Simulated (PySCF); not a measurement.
Single-point calculation, with input and output: GeH$_{2}$ClO (charge +1)

The run: single-point calculation of GeH$_{2}$ClO, charge +1. Method and program: HF/STO-3G, RHF (PySCF 2.14.0).

The geometry is that of the parent species in another charge or spin state. The geometry comes from this level: PBE0-D4/def2-TZVP.

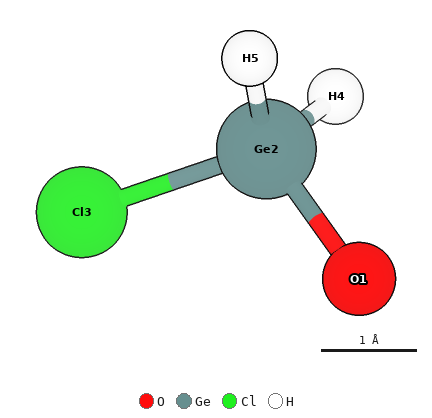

Figure 1. The input geometry (ball-and-stick view, seen at a tilt; atoms are numbered from 1 in the order of the input). Sticks mark near contacts. Bond lengths as drawn: Cl–Ge 2.14 Å, Ge–H 1.53 Å and Ge–O 1.78 Å.

## Input (job.py)
```python
from pyscf import gto, scf

mol = gto.M(
    atom='''
O     -0.272400    -0.591800     1.625500
Ge     0.123700    -0.081200    -0.034500
Cl    -1.347100     1.290100    -0.778900
H      0.081000    -1.343800    -0.899000
H      1.464600     0.653000     0.045400
''',
    verbose=3,
    charge=1,
    basis='sto-3g',
    max_memory=1860,
)

calc0 = scf.RHF(mol)
calc0.conv_tol = 1e-10
calc0.kernel()
if not calc0.converged:
    calc0 = calc0.newton().run(calc0.mo_coeff, calc0.mo_occ)

e_final = calc0.e_tot
print('E = %.10f Eh' % e_final)
```

Machine: 1 thread of AMD EPYC (Zen 3), 189 GiB of memory available, shared host.

Run as:
```bash
OMP_NUM_THREADS=1 python job.py
```

## Log
```
converged SCF energy = -2580.99196049058
E = -2580.9919604906 Eh
```

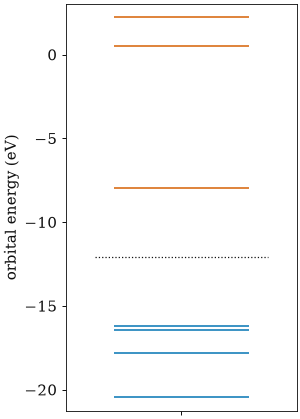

Figure 2. Orbital energies near the frontier; the dotted line parts filled from empty levels, and levels within 0.02 eV of each other stand side by side. Highest filled −16.18 eV, lowest empty −7.96 eV, 8.22 eV apart.

## Summary

```csv
quantity,value
outcome,converged
total energy,−2580.991960 hartree
basis functions,34
HOMO,−16.18 eV
LUMO,−7.96 eV
wall time,2 s
peak memory,0.1 GiB
```

## Notes

Further notes kept with the run: dipole of an ion depends on the origin.
